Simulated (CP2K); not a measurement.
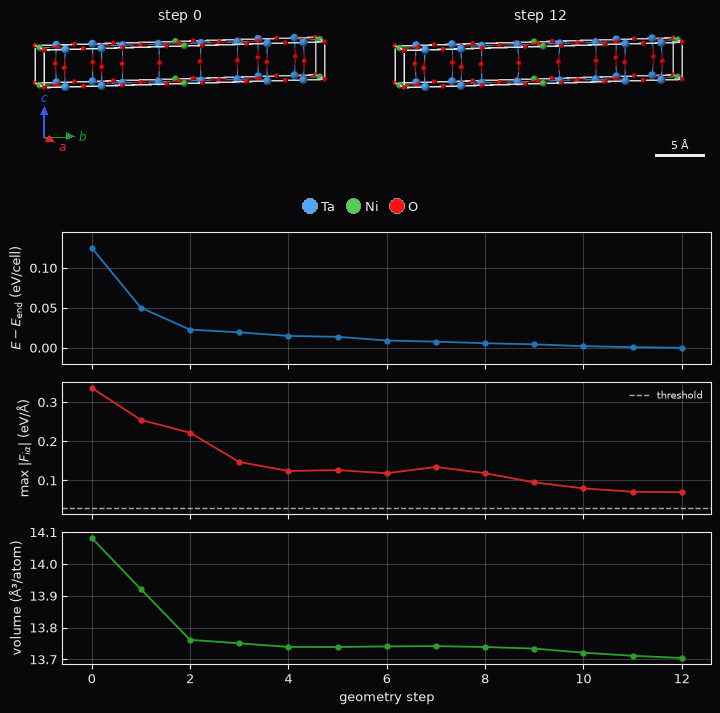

First and last geometry of a relaxation of a crystal of Ta₄NiO₁₁ (a generated structure, set up in Cmmm), with the history of the run. A ball-and-stick model of the conventional cell (2 times the calculation's cell), seen slightly off an axis. Lengths and directions refer to the drawn axes.

The run lets cell and atoms move.

All numbers below come from Kohn-Sham DFT of a periodic cell, PBE with D3(BJ), GTH-PBE with SR-DZVP basis (CP2K 2026.2). (k-point mesh 5 × 5 × 5; occupations fermi-dirac; smearing width 0.05 eV; target pressure 0 GPa; optimiser BFGS; collinear spin)

What do the curves and the structures tell?

Answer. The run was cut off at its time limit before the relaxation converged, so the last structure is only a point on the way. Over 12 geometry steps the energy falls by 0.125 eV per cell of the calculation. Largest force component: 0.34 eV/Å at the start, 0.07 eV/Å at the end. Pressure: −5.45 GPa at the start and −0.08 GPa at the end. The largest moves relative to the cell, 0.033 Å, are those of O atoms. Largest moves by element: O 0.033 Å, Ta 0.006 Å. Ni stays in place. The drawn cell changes as follows: a 3.910 → 3.881 Å (−0.7 %), b 29.659 → 29.428 Å (−0.8 %), c 3.886 → 3.840 Å (−1.2 %); the volume changes by −2.7 %. Near-neighbour distances that change, for instance: Ta–Ta 3.339 → 3.303 Å, O–Ta 2.211 → 2.185 Å, O–Ta 1.943 → 1.921 Å, O–Ta 1.987 → 1.969 Å. Among the angles between lasting bonds that change: O–Ta–O 174.1° → 171.7°, Ta–O–Ta 174.1° → 171.7°. Within 0.06 Å the space group is Cmmm at the start and Cmmm at the end; at a tighter tolerance small leftover displacements or strains of the cell lower it.

A run of the PBE+D3(BJ) cell relaxation behind this (16 atoms in its input) was stopped at its time limit after 72 min of wall time on 6 MPI ranks of Intel Xeon Platinum 8259CL (Skylake/Cascade Lake). The command was `OMP_NUM_THREADS=1 mpirun -n 6 cp2k.psmp -i ta4nio11_vcrelax.inp -o ta4nio11_vcrelax.out`. The host was shared, so the time is rough.
